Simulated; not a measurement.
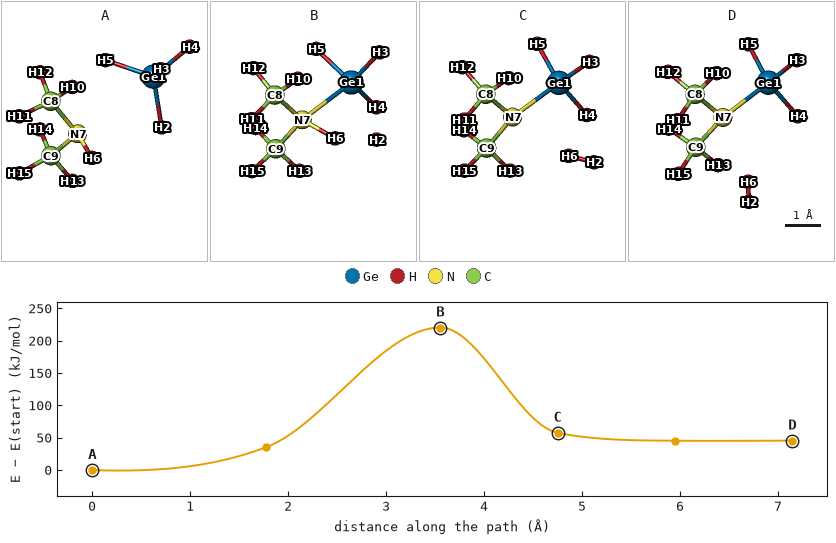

A search for the minimum-energy path of C2H11GeN, made up at the start of GeH4 and C₂H₇N by the nudged elastic band. Images are numbered from 0 (start) to 5 (end). Frames A to D are images 0, 2, 3, 5. The picture is a ball-and-stick view, seen from a free direction.

Theory: RKS BHLYP-D4/def2-SVP. Set-up: 4 movable images; climbing image.

What happens along the path, and what is the barrier?

Answer. The energy climbs by 220.6 kJ/mol to image 2 and then falls by 175.0 kJ/mol, so the end point sits at +45.6 kJ/mol. Breaking: Ge1–H2 (1.53 → 2.18 at the top → 4.48 Å), H6–N7 (1.01 → 1.16 at the top → 2.51 Å). Forming: Ge1–N7 (3.08 → 1.99 at the top → 1.84 Å), H2–H6 (3.26 → 1.20 at the top → 0.75 Å). The band converged in 17 iterations. The largest component of the band force went from 4.4 to 0.031 eV/Å. The climbing image converged on the top of the path. The largest force component is 0.18 eV/Å at the start and 0.18 eV/Å at the end; unless such forces sit on atoms held in place, that end is no minimum, and the barrier measured from it can be far off.

Limits of the set-up: the start holds two separate molecules, 2.7 Å apart at their closest, whose relative position is a soft coordinate.

A run of the calculation behind this (15 atoms in its input) took 2.4 min of wall time on 8 threads of Arm Neoverse V2. Command: `dft run in.yaml --threads 8 --pin off --events-out ev --progress --plain --max-ram 19148MiB`. The host was shared, and the program was a development build.
